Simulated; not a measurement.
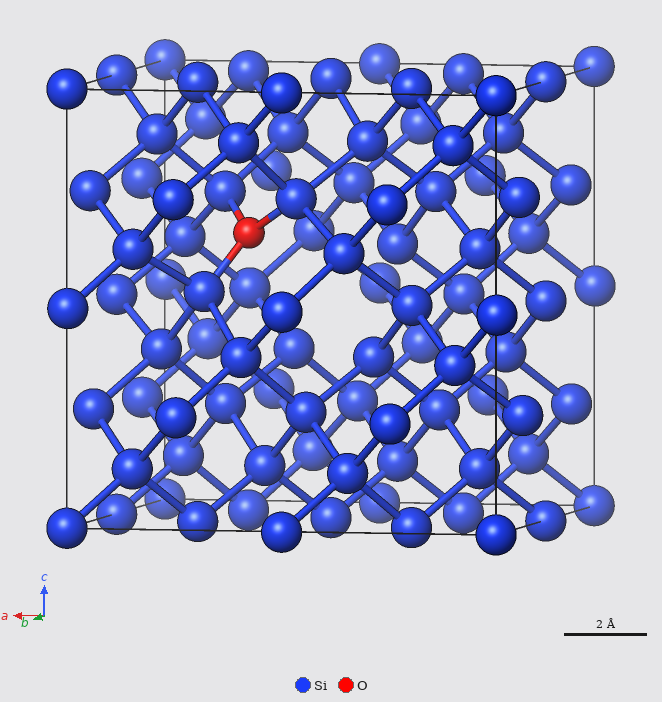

**Figure 1.** The input geometry (ball-and-stick view of the cell of the calculation, seen at an oblique angle). An atom can appear more than once, as a periodic image.

# Si62O (charge +1): single-point calculation (part 1 of 2)

System: Si62O (defect cell, 63 atoms in the cell, total charge +1).
Method: DFT, HSE06, PAW, plane waves (unnamed code).

### Input file
```yaml
crystal:
  lattice:
    - [10.865579, 0.000000, 0.000000]
    - [0.000000, 10.865579, 0.000000]
    - [0.000000, 0.000000, 10.865579]
  atoms:
    - { symbol: Si, position: [0.999634, 0.000339, 0.000201] }
    - { symbol: Si, position: [0.997995, 0.998688, 0.500353] }
    - { symbol: Si, position: [0.998012, 0.500514, 0.998678] }
    - { symbol: Si, position: [0.997866, 0.499541, 0.499455] }
    - { symbol: Si, position: [0.499866, 0.998684, 0.998676] }
    - { symbol: Si, position: [0.498870, 0.998489, 0.499526] }
    - { symbol: Si, position: [0.498867, 0.499568, 0.998578] }
    - { symbol: Si, position: [0.123989, 0.124667, 0.124640] }
    - { symbol: Si, position: [0.123556, 0.124254, 0.626623] }
    - { symbol: Si, position: [0.123671, 0.626651, 0.124292] }
    - { symbol: Si, position: [0.123229, 0.624977, 0.624916] }
    - { symbol: Si, position: [0.626013, 0.124381, 0.124268] }
    - { symbol: Si, position: [0.624328, 0.123903, 0.624912] }
    - { symbol: Si, position: [0.624393, 0.625052, 0.123820] }
    - { symbol: Si, position: [0.247765, 0.248438, 0.996374] }
    - { symbol: Si, position: [0.246787, 0.247434, 0.494970] }
    - { symbol: Si, position: [0.254580, 0.747655, 0.996122] }
    - { symbol: Si, position: [0.254274, 0.744590, 0.501801] }
    - { symbol: Si, position: [0.746939, 0.255305, 0.996023] }
    - { symbol: Si, position: [0.743823, 0.254999, 0.501761] }
    - { symbol: Si, position: [0.751623, 0.752237, 0.002817] }
    - { symbol: Si, position: [0.739412, 0.739959, 0.525585], spin: 0.143 }
    - { symbol: Si, position: [0.372574, 0.373222, 0.120648] }
    - { symbol: Si, position: [0.372544, 0.373250, 0.615182], spin: 0.143 }
    - { symbol: Si, position: [0.374900, 0.871862, 0.125883] }
    - { symbol: Si, position: [0.384954, 0.865768, 0.625705] }
    - { symbol: Si, position: [0.871129, 0.375560, 0.125858] }
    - { symbol: Si, position: [0.865059, 0.385690, 0.625601] }
    - { symbol: Si, position: [0.875713, 0.876386, 0.128854] }
    - { symbol: Si, position: [0.874404, 0.875059, 0.628947] }
    - { symbol: Si, position: [0.247779, 0.996400, 0.248416] }
    - { symbol: Si, position: [0.254606, 0.996082, 0.747534] }
    - { symbol: Si, position: [0.246907, 0.495046, 0.247524] }
    - { symbol: Si, position: [0.254052, 0.501964, 0.744871] }
    - { symbol: Si, position: [0.746927, 0.996091, 0.255197] }
    - { symbol: Si, position: [0.751568, 0.002867, 0.752112] }
    - { symbol: Si, position: [0.743921, 0.501880, 0.254851] }
    - { symbol: Si, position: [0.739372, 0.525761, 0.740008], spin: 0.143 }
    - { symbol: Si, position: [0.372632, 0.120651, 0.373211] }
    - { symbol: Si, position: [0.374847, 0.125818, 0.871871] }
    - { symbol: Si, position: [0.373181, 0.614377, 0.373665], spin: 0.143 }
    - { symbol: Si, position: [0.384924, 0.625781, 0.865920] }
    - { symbol: Si, position: [0.871060, 0.125965, 0.375491] }
    - { symbol: Si, position: [0.875646, 0.128933, 0.876247] }
    - { symbol: Si, position: [0.865166, 0.625719, 0.385497] }
    - { symbol: Si, position: [0.874472, 0.629083, 0.875016] }
    - { symbol: Si, position: [0.995698, 0.248459, 0.248388] }
    - { symbol: Si, position: [0.995353, 0.255326, 0.747478] }
    - { symbol: Si, position: [0.995448, 0.747611, 0.255188] }
    - { symbol: Si, position: [0.002223, 0.752257, 0.752127] }
    - { symbol: Si, position: [0.494422, 0.247608, 0.247566] }
    - { symbol: Si, position: [0.501267, 0.254742, 0.744823] }
    - { symbol: Si, position: [0.501237, 0.744642, 0.254823] }
    - { symbol: Si, position: [0.524969, 0.740043, 0.740142], spin: 0.143 }
    - { symbol: Si, position: [0.120004, 0.373251, 0.373198] }
    - { symbol: Si, position: [0.125136, 0.375492, 0.871833] }
    - { symbol: Si, position: [0.125286, 0.871754, 0.375515] }
    - { symbol: Si, position: [0.128241, 0.876335, 0.876290] }
    - { symbol: Si, position: [0.613442, 0.374025, 0.373826], spin: 0.143 }
    - { symbol: Si, position: [0.625046, 0.385697, 0.865816] }
    - { symbol: Si, position: [0.625077, 0.865797, 0.385566] }
    - { symbol: Si, position: [0.628449, 0.875118, 0.875053] }
    - { symbol: O, position: [0.654408, 0.654933, 0.655085], spin: 0.143 }
  symmetry: { detect: false }
kpoints:
  mp_grid: { grid: [1, 1, 1], shift: [0.25, 0.25, 0.25] }
hamiltonian:
  xc: hse06
total_charge: 1
magnetization:
  spin_polarized: true
scf:
  occupations: { method: fermi_dirac, width: 0.01 }
output:
  forces: true
  eigenvalues: true
  populations: true
  charged_corrections: { epsilon: 11.7 }
  eigenstates: { kpoints: [[0.25, 0.25, 0.25]], e_range: [-6.0, 6.0], localisation: true }
```

Machine: 1 × NVIDIA H100 80GB HBM3, 4 threads of AMD EPYC, 65 GiB of memory available, shared host.

Command:
```bash
dft run in.yaml --threads 4 --pin off --max-ram 61750MiB --runs-dir r --events-out ev --progress --plain --backend cuda --devices 0, --max-vram 37GiB
```

### What the program printed
```
Pseudopotentials: kind: paw
Functional definition: HSE06
  parameter a = 0.25
  parameter omega = 0.11/bohr
  exchange = pbe_x - a*pbe_x_sr(omega) + a*exact_x_sr(omega)
  correlation = pbe_c
Crystal: 63 atoms, lattice volume = 1282.799 Å³
Basis set: ecut = 420 eV, 25173 PW (Γ), exchange–correlation on 150×150×150 points (8 copies of the dense FFT grid, shifted against one another)
Bands: 191, of which v1, the nominal top of the filled ones, is band 127 counted from 1 (126 counted from 0)
Symmetry: 1 space group operations
k-points: 1
Non-local potential: Si, projectors of the file, l = 0: 2, l = 1: 2, l = 2: 2
Non-local potential: O, projectors of the file, l = 0: 2, l = 1: 2, l = 2: 1
PAW form: soft (Blöchl's): semilocal exchange-correlation on the pseudo side does not see the compensation charge
PAW frozen core: Si, regenerated for the run's functional, and the local potential with it (the file was generated under x = pbe(κ = 0.804, μ = 0.2195149727645171), c = pbe(β = 0.06672455060314922))
PAW frozen core: O, regenerated for the run's functional, and the local potential with it (the file was generated under x = pbe(κ = 0.804, μ = 0.2195149727645171), c = pbe(β = 0.06672455060314922))
PAW one-centre angular grid: Si, 110 points (default); XC on 64 Gauss nodes
PAW one-centre angular grid: O, 110 points (default); XC on 96 Gauss nodes
Initial density: superposition of atomic densities (chi_scale 0.1, normalization cell, long waves kept (reshape's long-wave potential 0.64 eV rms))
Starting moments: Σ|m| = 1.001 μB on 7 of 63 sites
Initial wavefunctions: pseudopotential atomic-orbital guess
Functional: x = pbe(κ = 0.804, μ = 0.2195149727645171), c = pbe(β = 0.06672455060314922), warm-up for x = pbe(κ = 0.804, μ = 0.2195149727645171) + 0.25 (exact − pbe) at short range (hse, ω = 0.20786987370883472 Å⁻¹), c = pbe(β = 0.06672455060314922); HSE06 as pw.x's `hse` composes it (authors' and Libxc's form: `xc: wpbeh`)
iter 1 solved again at ethr=6.49e-2 eV; its pass at ethr=1.00e-1 eV (dr2=1.64e2 eV) is discarded
SCF iter   1: F=—  HF=-40008.063068 eV  |F-HF|=—  |Δ(HF+E_count)|=         —  Δρ=3.72e-2 (↑3.72e-2 ↓3.54e-2)  dr2=1.64e2  dr2_m=4.50e-2  M=1.791 μB ∫|m|=1.806 μB  β_m=0.30  ethr=6.49e-2  ⟨swp⟩=2.0  Hψ=2233  notcnv=0
preconditioner: auto → Kerker (q_TF=auto, 2.082 Å⁻¹)  [metal: Δε(μ)=0.008 eV  Ē_g=7.939 eV  σ=0.010 eV  W_gap=0.19  n_scr=178 (ndim 8)  ℏωp=16.5 eV  f_vac=0.000  D(μ)=83.75/eV (n_scr^D=894)]
spin=Collinear: Kerker preconditioning applied to the charge; magnetization (m = ρ↑ − ρ↓) channel mixes plain (no charge-response kernel on spin).
SCF iter   2: F=—  HF=-39998.012692 eV  |F-HF|=—  |Δ(HF+E_count)|=    1.01e1  Δρ=2.02e-2 (↑1.99e-2 ↓2.02e-2)  dr2=4.04e1  dr2_m=1.49e-2  M=0.999 μB ∫|m|=1.060 μB  β_m=0.30  ethr=6.49e-2  ⟨swp⟩=3.0  Hψ=774  notcnv=0
SCF iter   3: F=—  HF=-39994.315109 eV  |F-HF|=—  |Δ(HF+E_count)|=    3.70e0  Δρ=1.35e-2 (↑1.35e-2 ↓1.34e-2)  dr2=2.46e1  dr2_m=9.29e-3  M=1.000 μB ∫|m|=1.069 μB  β_m=0.30  ethr=1.60e-2  ⟨swp⟩=2.0  Hψ=764  notcnv=0
SCF iter   4: F=—  HF=-39990.521378 eV  |F-HF|=—  |Δ(HF+E_count)|=    3.79e0  Δρ=7.44e-3 (↑7.44e-3 ↓7.08e-3)  dr2=3.79e0  dr2_m=1.23e-2  M=0.741 μB ∫|m|=0.864 μB  β_m=0.30  ethr=9.71e-3  ⟨swp⟩=8.0  Hψ=985  notcnv=0  defer=2
SCF iter   5: F=—  HF=-39990.146662 eV  |F-HF|=—  |Δ(HF+E_count)|=   3.75e-1  Δρ=3.67e-3 (↑3.67e-3 ↓3.38e-3)  dr2=1.56e0  dr2_m=8.77e-3  M=0.906 μB ∫|m|=1.011 μB  β_m=0.30  ethr=1.50e-3  ⟨swp⟩=5.5  Hψ=827  notcnv=0  defer=3
SCF iter   6: F=—  HF=-39990.055101 eV  |F-HF|=—  |Δ(HF+E_count)|=   9.16e-2  Δρ=2.90e-3 (↑2.90e-3 ↓2.89e-3)  dr2=4.18e-1  dr2_m=6.06e-3  M=0.972 μB ∫|m|=1.081 μB  β_m=0.30  ethr=6.15e-4  ⟨swp⟩=7.0  Hψ=1003  notcnv=0  defer=2
SCF iter   7: F=—  HF=-39990.020800 eV  |F-HF|=—  |Δ(HF+E_count)|=   3.43e-2  Δρ=9.75e-4 (↑9.29e-4 ↓9.75e-4)  dr2=1.23e-1  dr2_m=3.81e-3  M=0.991 μB ∫|m|=1.105 μB  β_m=0.30  ethr=1.65e-4  ⟨swp⟩=6.0  Hψ=890  notcnv=0  defer=2
SCF iter   8: F=—  HF=-39990.020940 eV  |F-HF|=—  |Δ(HF+E_count)|=   1.40e-4  Δρ=8.02e-4 (↑6.65e-4 ↓8.02e-4)  dr2=3.62e-2  dr2_m=2.38e-3  M=0.997 μB ∫|m|=1.115 μB  β_m=0.30  ethr=4.85e-5  ⟨swp⟩=8.0  Hψ=985  notcnv=0  defer=2
Mixer restart at iter 8: flushing history
spin-set hold released at iteration 8 (site moments contracting): the magnetisation degrees of freedom join the quasi-Newton model from the next iteration; the mixer history was flushed
SCF iter   9: F=—  HF=-39990.024312 eV  |F-HF|=—  |Δ(HF+E_count)|=   3.37e-3  Δρ=6.12e-4 (↑5.04e-4 ↓6.12e-4)  dr2=2.44e-2  dr2_m=1.45e-3  M=0.998 μB ∫|m|=1.121 μB  β_m=0.65  ethr=1.43e-5  ⟨swp⟩=5.0  Hψ=782  notcnv=0  defer=2
SCF iter  10: F=—  HF=-39990.033936 eV  |F-HF|=—  |Δ(HF+E_count)|=   9.62e-3  Δρ=2.27e-4 (↑2.27e-4 ↓1.80e-4)  dr2=5.57e-3  dr2_m=3.48e-5  M=1.000 μB ∫|m|=1.145 μB  β_m=0.66  ethr=9.64e-6  ⟨swp⟩=8.0  Hψ=1099  notcnv=0  defer=2
SCF iter  11: F=—  HF=-39990.034344 eV  |F-HF|=—  |Δ(HF+E_count)|=   4.09e-4  Δρ=1.12e-4 (↑9.29e-5 ↓1.12e-4)  dr2=2.31e-3  dr2_m=9.50e-6  M=1.000 μB ∫|m|=1.148 μB  β_m=0.83  ethr=2.20e-6  ⟨swp⟩=4.5  Hψ=766  notcnv=0  defer=1
SCF iter  12: F=—  HF=-39990.034575 eV  |F-HF|=—  |Δ(HF+E_count)|=   2.31e-4  Δρ=4.75e-5 (↑3.61e-5 ↓4.75e-5)  dr2=2.93e-4  dr2_m=6.73e-6  M=1.000 μB ∫|m|=1.147 μB  β_m=0.88  ethr=9.11e-7  ⟨swp⟩=5.5  Hψ=776  notcnv=0  defer=2
SCF iter  13: F=—  HF=-39990.034564 eV  |F-HF|=—  |Δ(HF+E_count)|=   1.08e-5  Δρ=2.06e-5 (↑1.78e-5 ↓2.06e-5)  dr2=3.66e-5  dr2_m=2.20e-6  M=1.000 μB ∫|m|=1.147 μB  β_m=0.94  ethr=1.16e-7  ⟨swp⟩=4.0  Hψ=679  notcnv=0
iter 14 solved again at ethr=5.23e-10 eV; its pass at ethr=1.45e-8 eV (dr2=1.32e-6 eV) is discarded
SCF iter  14: F=-39990.034575 eV  HF=-39990.034574 eV  |F-HF|=7.67e-8  |Δ(HF+E_count)|=   1.04e-5  Δρ=4.88e-6 (↑4.88e-6 ↓3.96e-6)  dr2=1.47e-6  dr2_m=3.95e-8  M=1.000 μB ∫|m|=1.146 μB  ethr=5.23e-10  ⟨swp⟩=4.0  Hψ=1588  notcnv=0
SCF 1 stopped early in 14 iterations: F = -39990.034575 eV  dr2 = 1.47e-6
  greatest PAW one-centre occupation: 0.885 electrons in one spin orbital (limit 2), on the O atom at site 62 (counted from 0), in its partial waves of l = 0
Initial density: handed on by an earlier stage of this run
Starting moments: Σ|m| = 1.001 μB on 7 of 63 sites; this step starts from the density that it was given
Initial wavefunctions: those handed on with the density
Functional: x = pbe(κ = 0.804, μ = 0.2195149727645171) + 0.25 (exact − pbe) at short range (hse, ω = 0.20786987370883472 Å⁻¹), c = pbe(β = 0.06672455060314922); HSE06 as pw.x's `hse` composes it (authors' and Libxc's form: `xc: wpbeh`)
Exchange kernel: α = 0.2500, screened, ω = 0.2079 Å⁻¹, Wigner–Seitz truncation, v(0) = 943.1428 eV·Å³, q-mesh 1×1×1, nearest image of the exchange supercell L = 10.87 Å, pair-density grid 54×54×54, without the augmentation charges, whose exchange is taken in its separable form (sized by the pseudopotential files, 75×75×75 at the most)
Frozen-core exchange: fock
SCF iter   1: F=—  HF=-40019.092086 eV  |F-HF|=—  |Δ(HF+E_count)|=         —  Δρ=1.65e-3 (↑1.63e-3 ↓1.65e-3)  dr2=1.49e-1  dr2_m=8.78e-5  M=1.000 μB ∫|m|=1.188 μB  β_m=0.30  ethr=5.81e-9  ⟨swp⟩=14.0  Hψ=3251  notcnv=0
preconditioner: auto → none  [insulator: Δε(μ)=0.514 eV  Ē_g=9.035 eV  σ=0.010 eV  W_gap=1.00  n_scr=178 (ndim 8)  ℏωp=16.4 eV  f_vac=0.000  D(μ)=0.00/eV (n_scr^D=0)]
SCF iter   2: F=—  HF=-40019.169085 eV  |F-HF|=—  |Δ(HF+E_count)|=   7.70e-2  Δρ=1.33e-3 (↑1.30e-3 ↓1.33e-3)  dr2=6.73e-2  dr2_m=8.94e-5  M=1.000 μB ∫|m|=1.197 μB  β_m=0.41  ethr=5.81e-9  ⟨swp⟩=6.0  Hψ=1986  notcnv=0
SCF iter   6: F=—  HF=-40019.143354 eV  |F-HF|=—  |Δ(HF+E_count)|=   8.59e-5  Δρ=2.71e-5 (↑2.71e-5 ↓2.61e-5)  dr2=1.50e-4  dr2_m=2.30e-6  M=1.000 μB ∫|m|=1.207 μB  β_m=0.39  ethr=5.81e-9  ⟨swp⟩=5.0  Hψ=1101  notcnv=0
SCF iter   7: F=-40019.143320 eV  HF=-40019.143330 eV  |F-HF|=9.71e-6  |Δ(HF+E_count)|=   2.48e-5  Δρ=2.10e-5 (↑2.10e-5 ↓1.42e-5)  dr2=1.60e-5  dr2_m=1.38e-6  M=1.000 μB ∫|m|=1.207 μB  ethr=5.81e-9  ⟨swp⟩=5.0  Hψ=894  notcnv=0
SCF 2 stopped early in 7 iterations: F = -40019.143320 eV  dr2 = 1.60e-5
  Residual-converged pass: ⟨swp⟩=3.0  Hψ=884  notcnv=0  max |occ|·‖R‖ = 5.8e-6 eV (tolerance 6.7e-6 eV)  dr2=1.61e-5  dr2_m=1.38e-6  dr2_onsite=6.07e-7  max |Δocc| = 2.2e-16
  greatest PAW one-centre occupation: 0.889 electrons in one spin orbital (limit 2), on the O atom at site 62 (counted from 0), in its partial waves of l = 0
hybrid outer 1: dexx = +1.300e-1 eV, tail = 4.81e-5 eV
```

Cost: the HSE06 single point behind this (63 atoms in its input) took 48 s of wall time on one NVIDIA H100 GPU, with 4 threads of AMD EPYC 7R13. The machine was shared, and the unnamed code was a development build.
